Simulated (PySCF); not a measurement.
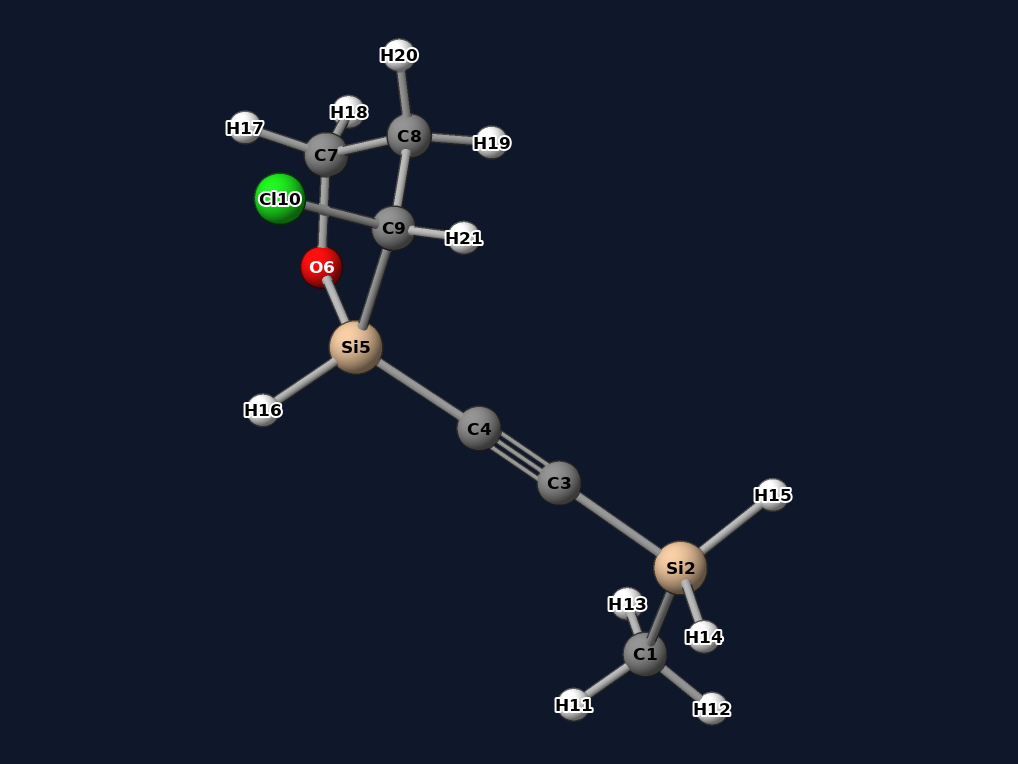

The questions are on isotropic NMR shieldings of the H atoms. Computed geometry: GFN2-xTB optimisation. No frequency run is at hand to confirm it as a minimum. Method: GIAO PBE0/pcSseg-1 NMR shielding, non-relativistic, gas phase (PySCF 2.14.0).

Which H atom is the most shielded (lowest chemical shift)?

Answer. H12 (31.62 ppm).

Which H atom is the least shielded (highest chemical shift)?

Answer. H16 (26.79 ppm).

How wide is the range of H shifts?

Answer. 4.83 ppm.

Give the isotropic NMR shieldings of the H atoms atom by atom.

| atom | σ (ppm) |
| --- | --- |
| H11 | 31.25 |
| H12 | 31.62 |
| H13 | 31.24 |
| H14 | 27.28 |
| H15 | 27.31 |
| H16 | 26.79 |
| H17 | 27.37 |
| H18 | 27.34 |
| H19 | 29.49 |
| H20 | 29.78 |
| H21 | 28.11 |

The geometry is semi-empirical. Around Si such bond lengths and angles can be off by a tenth of an ångström or more and by several degrees, and values that hang on the shape move with them.

The PBE0/pcSseg-1 NMR shielding run behind this (21 atoms in its input) took 65 s of wall time on one thread of Intel Xeon Platinum 8488C, with a peak memory of 1.1 GiB. The host was shared with other jobs, which can slow a run.
